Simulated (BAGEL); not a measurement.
**CH5FOSi (SMILES C[SiH](O)F) at HF/STO-3G (density fitting with qzvpp-jkfit)**

Aim: the energy change on altering one bond length of CH5FOSi at HF/STO-3G (density fitting with qzvpp-jkfit), from 2 runs. 

Program for the calculation: BAGEL 1.2.2.

36 further runs of the same task are left out: 3 that didn't finish, 33 set aside as unsound or not needed.

## Step 1: The system as given

CH5FOSi has 9 atoms, charge 0, and is taken as a singlet. As SMILES, `C[SiH](O)F`. The shape is that of a PBE0-D4/def2-TZVP optimisation. This is one conformer, not always the lowest.

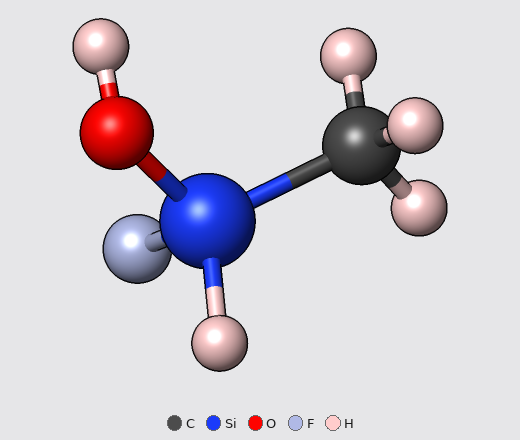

The structure, seen from a chosen angle (carbon dark grey, silicon blue, oxygen red, fluorine light blue, hydrogen pink).

## Step 2: The energy at HF/STO-3G (density fitting with qzvpp-jkfit)

File hf.json:

```json
{ "bagel": [

{
  "title": "molecule",
  "basis": "sto-3g",
  "df_basis": "qzvpp-jkfit",
  "angstrom": "true",
  "geometry": [
    { "atom": "C", "xyz": [   -1.059200,    0.382700,    0.202100 ] },
    { "atom": "Si", "xyz": [    0.598700,   -0.059400,   -0.491700 ] },
    { "atom": "O", "xyz": [    1.699800,   -0.426000,    0.658800 ] },
    { "atom": "F", "xyz": [    0.386100,   -1.319200,   -1.457200 ] },
    { "atom": "H", "xyz": [   -1.759300,    0.624200,   -0.601500 ] },
    { "atom": "H", "xyz": [   -0.982100,    1.251700,    0.860100 ] },
    { "atom": "H", "xyz": [   -1.484000,   -0.445000,    0.776700 ] },
    { "atom": "H", "xyz": [    1.214000,    1.018000,   -1.292600 ] },
    { "atom": "H", "xyz": [    1.474600,   -1.073100,    1.328200 ] }
  ]
},
{ "title": "hf" },
{ "title": "print", "file": "orbitals.molden", "orbitals": "true" }

]}
```

Launch:

```
$ BAGEL_NUM_THREADS=1 BAGEL hf.json > hf.out
```

Standard output:

```text
* using 1 threads per process

  ===============================================================
  ===============================================================

  *** Geometry ***

  { "atom" : "C", "xyz" : [     -2.001598,      0.723198,      0.381914 ] },
  { "atom" : "Si", "xyz" : [      1.131379,     -0.112250,     -0.929178 ] },
  { "atom" : "O", "xyz" : [      3.212156,     -0.805023,      1.244952 ] },
  { "atom" : "F", "xyz" : [      0.729623,     -2.492927,     -2.753709 ] },
  { "atom" : "H", "xyz" : [     -3.324595,      1.179567,     -1.136670 ] },
  { "atom" : "H", "xyz" : [     -1.855900,      2.365370,      1.625353 ] },
  { "atom" : "H", "xyz" : [     -2.804354,     -0.840928,      1.467750 ] },
  { "atom" : "H", "xyz" : [      2.294128,      1.923741,     -2.442660 ] },
  { "atom" : "H", "xyz" : [      2.786590,     -2.027865,      2.509934 ] },

  Number of auxiliary basis functions:      447

  Since a DF basis is specified, we compute 2- and 3-index integrals:
    o Being stored without compression. Storage requirement is 0.003 GB

  Number of basis functions:       29
  Number of electrons      :       42

    * METHOD: MOLECULE                             0.14

  *** RHF ***

  === Nuclear Repulsion ===
   183.3301962039

      * DIIS with orbital gradients will be used.

  === RHF iteration (sto-3g) ===
      0       -497.76063989          0.01629398           0.02
      1       -497.84445330          0.00337452           0.02
      2       -497.84819822          0.00086666           0.02
      3       -497.84858113          0.00018090           0.01
      4       -497.84859922          0.00004290           0.01
      5       -497.84860038          0.00000567           0.02
      6       -497.84860040          0.00000123           0.02
      7       -497.84860040          0.00000041           0.02
      8       -497.84860040          0.00000010           0.01
      9       -497.84860040          0.00000002           0.01
     10       -497.84860040          0.00000001           0.01
    * SCF iteration converged.

    * Permanent dipole moment:
           (    0.440631,    -0.090473,    -0.358534) a.u.

    * METHOD: HF                                   0.25

    * METHOD: PRINT                                0.00

  ===============================================================
```

It took 0.52 s on 1 thread of Arm Neoverse V1, shared host.

## Step 3: The distorted shape, same level

File job.json:

```json
{ "bagel": [

{
  "title": "molecule",
  "basis": "sto-3g",
  "df_basis": "qzvpp-jkfit",
  "angstrom": true,
  "geometry": [
    { "atom": "C", "xyz": [      -1.389528,       0.492679,      -0.143048 ] },
    { "atom": "Si", "xyz": [       0.268372,       0.050579,      -0.836848 ] },
    { "atom": "O", "xyz": [       1.699800,      -0.426000,       0.658800 ] },
    { "atom": "F", "xyz": [       0.055772,      -1.209221,      -1.802348 ] },
    { "atom": "H", "xyz": [      -2.089628,       0.734179,      -0.946648 ] },
    { "atom": "H", "xyz": [      -1.312428,       1.361679,       0.514952 ] },
    { "atom": "H", "xyz": [      -1.814328,      -0.335021,       0.431552 ] },
    { "atom": "H", "xyz": [       0.883672,       1.127979,      -1.637748 ] },
    { "atom": "H", "xyz": [       1.474600,      -1.073100,       1.328200 ] }
  ]
},

{ "title": "hf" },

{ "title": "print", "file": "orbitals.molden", "orbitals": true }

]}
```

Launch:

```
$ BAGEL_NUM_THREADS=1 BAGEL job.json > job.out
```

Standard output:

```text
* using 1 threads per process

  ===============================================================
  ===============================================================

  *** Geometry ***

  { "atom" : "C", "xyz" : [     -2.625827,      0.931028,     -0.270322 ] },
  { "atom" : "Si", "xyz" : [      0.507150,      0.095580,     -1.581414 ] },
  { "atom" : "O", "xyz" : [      3.212156,     -0.805023,      1.244952 ] },
  { "atom" : "F", "xyz" : [      0.105394,     -2.285097,     -3.405944 ] },
  { "atom" : "H", "xyz" : [     -3.948825,      1.387397,     -1.788905 ] },
  { "atom" : "H", "xyz" : [     -2.480129,      2.573200,      0.973118 ] },
  { "atom" : "H", "xyz" : [     -3.428583,     -0.633098,      0.815515 ] },
  { "atom" : "H", "xyz" : [      1.669898,      2.131571,     -3.094895 ] },
  { "atom" : "H", "xyz" : [      2.786590,     -2.027865,      2.509934 ] },

  Number of auxiliary basis functions:      447

  Since a DF basis is specified, we compute 2- and 3-index integrals:
    o Being stored without compression. Storage requirement is 0.003 GB

  Number of basis functions:       29
  Number of electrons      :       42

    * METHOD: MOLECULE                             0.14

  *** RHF ***

  === Nuclear Repulsion ===
   170.3619396112

      * DIIS with orbital gradients will be used.

  === RHF iteration (sto-3g) ===
      0       -497.59262601          0.02237272           0.02
      1       -497.74175058          0.00808007           0.02
      2       -497.75809228          0.00118555           0.02
      3       -497.75884897          0.00029910           0.02
      4       -497.75889311          0.00006844           0.02
      5       -497.75889601          0.00001197           0.01
      6       -497.75889610          0.00000406           0.02
      7       -497.75889612          0.00000204           0.01
      8       -497.75889612          0.00000067           0.01
      9       -497.75889612          0.00000019           0.01
     10       -497.75889612          0.00000006           0.01
     11       -497.75889612          0.00000002           0.01
     12       -497.75889612          0.00000000           0.01
    * SCF iteration converged.

    * Permanent dipole moment:
           (    0.664114,    -0.188725,    -0.094787) a.u.

    * METHOD: HF                                   0.28

    * METHOD: PRINT                                0.00

  ===============================================================
```

Run time: 0.54 s. Hardware: 1 thread of Arm Neoverse V1, shared host.

## Step 4: What came out

Level: HF/STO-3G (density fitting with qzvpp-jkfit).

```
                                                          quantity          value
                                         first shape: total energy  -497.84860 Eh
                                        first shape: dipole moment         1.46 D
                                          first shape: HOMO energy       -9.46 eV
                                          first shape: LUMO energy       13.17 eV
                                        first shape: HOMO–LUMO gap       22.63 eV
                                     distorted shape: total energy  -497.75890 Eh
                                    distorted shape: dipole moment         1.77 D
                                      distorted shape: HOMO energy       -7.97 eV
                                      distorted shape: LUMO energy        7.97 eV
                                    distorted shape: HOMO–LUMO gap       15.94 eV
energy change with the Si2–O3 bond stretched from 1.634 to 2.124 Å       2.441 eV
```

What this shows: With the Si2–O3 bond stretched from 1.634 to 2.124 Å the energy rises by 2.44 eV (56 kcal/mol). The first shape isn't relaxed at this level, so the change isn't measured from a minimum. The minimal basis adds a large error of its own.
